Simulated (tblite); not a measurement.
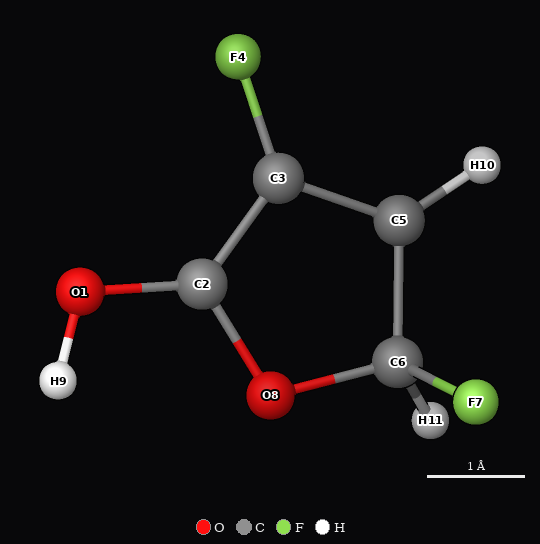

**Figure 1.** The structure (ball-and-stick view, seen at a tilt; atoms are numbered from 1 in the order of the input).

Run report: C4H3F2O2, frequency calculation

System: C4H3F2O2, multiplicity 2.
Method: GFN2-xTB harmonic vibrations, gas phase (tblite 0.8.0).

It belongs to a series of runs on one base structure; here: H added to aryl C.

**What the program printed**
```
mode    cm-1     km/mol
  1     118.0      1.61
  2     175.2      3.13
  3     256.5      0.44
  4     327.5     21.17
  5     346.3     26.88
  6     399.4    156.45
  7     469.3     15.84
  8     496.5      7.93
  9     529.2      5.82
 10     578.5     34.54
 11     591.5      9.18
 12     749.9     31.08
 13     814.6     69.78
 14     883.8    190.31
 15     953.3     30.80
 16    1031.1    200.01
 17    1062.2     15.26
 18    1155.2     30.63
 19    1174.6     59.97
 20    1251.3    103.53
 21    1262.9     22.02
 22    1329.2    297.00
 23    1484.3     54.44
 24    1613.6    226.51
 25    2874.5     22.35
 26    3226.3      2.56
 27    3486.0    100.40
```

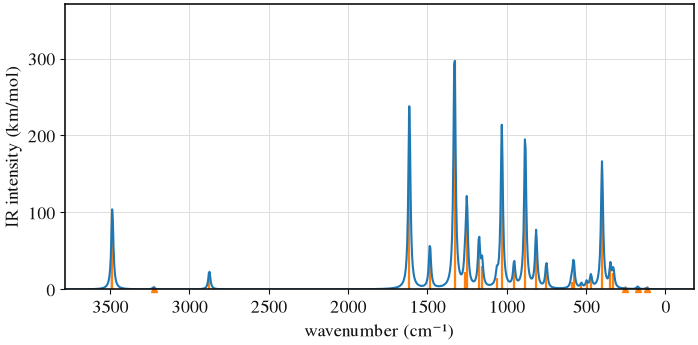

**Figure 2.** Harmonic infrared spectrum, unscaled: sticks (degenerate modes added up, dark ones marked on the axis) with a Lorentzian envelope of 16 cm⁻¹ full width, scaled to the tallest stick. 27 modes from 118 to 3486 cm⁻¹, none imaginary. The strongest line is at 1329 cm⁻¹ (297 km/mol).

The run was set up as follows.

**Input file**
```
{"job": {"kind": "ir", "xc": "GFN2-xTB", "basis": "xTB"}, "charge": 0, "multiplicity": 2}
O      2.322213     0.370071    -0.385656
C      1.036754     0.187908    -0.115995
C      0.176046     0.876868     0.728433
F      0.531541     1.922079     1.473307
C     -1.070651     0.287138     0.682831
C     -0.970880    -0.795696    -0.328130
F     -1.713659    -0.508486    -1.472025
O      0.377736    -0.856554    -0.706799
H      2.605503    -0.268290    -1.054711
H     -1.969699     0.580777     1.176127
H     -1.319478    -1.793145    -0.023346
```

The first line tells a small driver script what to run in tblite; the rest is the geometry in Å.

Command:
```bash
OMP_NUM_THREADS=1 python <driver script> task.json out
```

**Summary**

| quantity | value |
| --- | --- |
| outcome | converged |
| total energy | −751.8565 eV |
| zero-point energy | 40.9440 kcal/mol |
| hardware | 1 CPU thread, shared host |
| peak memory | 0.18 GiB |

Timing: the GFN2-xTB harmonic vibrations run behind this (11 atoms in its input) took 0.19 s on one thread of Intel Xeon 6975P-C. The machine was shared with other jobs.
